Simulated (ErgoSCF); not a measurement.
**Two attempts at C3H6O3 (1,3,5-trioxane)**

Aim: a single-point energy of C3H6O3 (1,3,5-trioxane) at KT1/3-21G.

The calculation is run with ErgoSCF 3.8.

5 further runs of the same task are left out: 5 set aside as unsound or not needed.

**1. Starting point**

C3H6O3: 12 atoms, total charge 0, spin state singlet. As SMILES, `C1OCOCO1`. Geometry: relaxed at PBE0-D4/def2-TZVP. The six-membered ring is boat-like, not the chair, which as a rule lies lower.

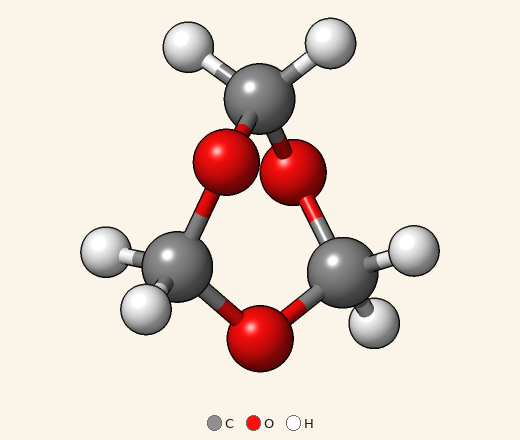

The structure, seen from a chosen angle (carbon grey, oxygen red, hydrogen white).

**2. Try one**

Input file geom.xyz:

```xyz
12

C     -0.908600    -0.603100     0.776800
O      0.282700    -0.252400     1.436900
C      1.174400     0.367100     0.543000
O      1.015900    -0.147200    -0.747600
C     -0.237900     0.214400    -1.266900
O     -1.194600     0.309800    -0.243100
H     -0.823100    -1.619600     0.365200
H     -1.720800    -0.556600     1.501700
H      2.189000     0.139800     0.869000
H      1.009000     1.454600     0.542700
H     -0.501500    -0.561900    -1.995500
H     -0.908600    -0.603100     0.976800
```

Input file run.inp:

```
set_nthreads("env")
molecule "geom.xyz"
tmpdir = "."
scf.max_number_of_iterations = 92
scf.output_mulliken_pop = 1
scf.use_diagonalization = 1
basis = "3-21G"
XC.type = "HiCu"
run "KT1"
```

The basis set 3-21G is read from a file made from the Basis Set Exchange's data (not shown).

Run with:

```
$ ergo < run.inp
```

Output:

```text
[...]
INDF Weighted mixed functional:
[...]
INSC Energy   1 =       -212.39567625551
[...]
INDE E_LUMO =         -0.05205160065
[...]
INSC Energy  59 =       -337.91037840803  ( diff      0.000000000000568 )
[...]
RESC CONVERGED after  59 iterations.
RESC FINAL ENERGY:       -337.91037840803
[...]
INSC SCF: dipole_moment_x [atomic units] =      -0.41158214
INSC SCF: dipole_moment_y [atomic units] =      -0.91528352
INSC SCF: dipole_moment_z [atomic units] =       1.30205413
[...]
```

It took 92 s on 1 thread of Arm Neoverse N1, shared host; peak memory 0.26 GiB.

**3. Reading the log**

The run finished; that doesn't make the result usable.

The fault: two atoms lie on top of or far too near each other. As the program read them, the closest atoms are 0.20 Å apart, against 1.09 Å in the sound input.

**4. Try two**

Input file mol.xyz:

```xyz
12

C     -0.908600    -0.603100     0.776800
O      0.282700    -0.252400     1.436900
C      1.174400     0.367100     0.543000
O      1.015900    -0.147200    -0.747600
C     -0.237900     0.214400    -1.266900
O     -1.194600     0.309800    -0.243100
H     -0.823100    -1.619600     0.365200
H     -1.720800    -0.556600     1.501700
H      2.189000     0.139800     0.869000
H      1.009000     1.454600     0.542700
H     -0.501500    -0.561900    -1.995500
H     -0.207400     1.199600    -1.748200
```

Input file job.ego:

```
set_nthreads("env")
molecule "mol.xyz"
basis = "3-21G"
scf.output_mulliken_pop = 1
spin_polarization = 0
scf.max_number_of_iterations = 150
XC.type = "HiCu"
scf.use_diagonalization = 1
tmpdir = "."
run "KT1"
```

The basis set 3-21G is read from a file made from the Basis Set Exchange's data (not shown).

Run with:

```
$ ergo < job.ego
```

Output:

```text
[...]
INDF Weighted mixed functional:
[...]
INSC Energy   1 =       -217.97809193312
[...]
INDE E_LUMO =          0.07540008505
[...]
INSC Energy  24 =       -345.47708016277  ( diff      0.000000000000227 )
[...]
RESC CONVERGED after  24 iterations.
RESC FINAL ENERGY:       -345.47708016277
[...]
INSC SCF: dipole_moment_x [atomic units] =      -0.05672231
INSC SCF: dipole_moment_y [atomic units] =       0.05090306
INSC SCF: dipole_moment_z [atomic units] =      -0.29355148
[...]
```

Wall time 39 s (1 thread of Arm Neoverse N1, shared host); peak memory 0.26 GiB.

**5. Results**

At KT1/3-21G:

```
     quantity          value
 total energy  -345.47708 Eh
dipole moment         0.77 D
```

The first attempt's energy was +205.900 eV off this one. Mulliken charges run from -0.48 on O6 to +0.24 on H9; they depend strongly on the basis.
